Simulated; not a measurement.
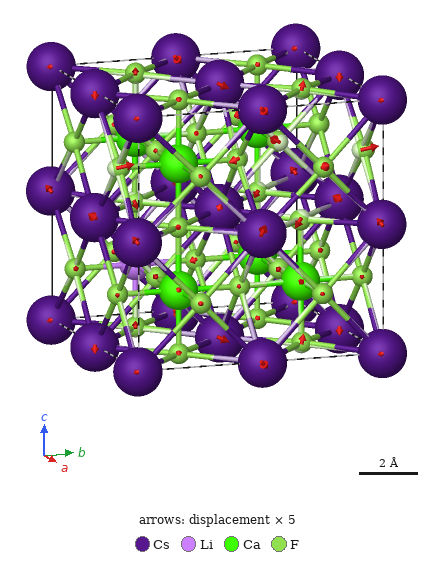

This is a relaxation of a defect cell of composition Cs8LiCa6F24. The starting structure is drawn faded, the final one solid; red arrows show the displacements, magnified 5 times.

Style: ball-and-stick. Shown: the cell of the calculation, slightly off an axis.

These are results of an electronic-structure code, DFT, PBEsol, PAW, plane waves, not measurements. Set-up: plane-wave cutoff 420 eV; k-point mesh 1 × 1 × 1; mesh shifted by (0.25, 0.25, 0.25); collinear spin; atoms relaxed in a fixed cell; force threshold 0.03 eV/Å; at most 80 steps.

Describe the change and its energy.

The largest move is that of an F atom, 0.13 Å along [1 3 1]. By element the largest moves are F 0.13 Å, Cs 0.11 Å, Ca 0.04 Å, Li 0.02 Å. The cell stays as it was. Near-neighbour distances that change, for instance: Cs–F 3.135 → 3.251 Å, Cs–F 3.235 → 3.121 Å, Cs–F 3.204 → 3.092 Å, Ca–F 2.270 → 2.162 Å. Among the angles between lasting bonds that change: Cs–F–Cs 179.8° → 175.3°, Cs–F–Ca 88.9° → 92.9°, Cs–F–Cs 179.0° → 175.3°. Over 4 geometry steps the energy falls by 0.257 eV per cell of the calculation. The largest force component goes from 0.52 to 0.025 eV/Å. The run took 9.5 s on 1 × NVIDIA GB300 Max-Q with 8 threads of Arm Neoverse-V2, peak memory 1.9 GiB.
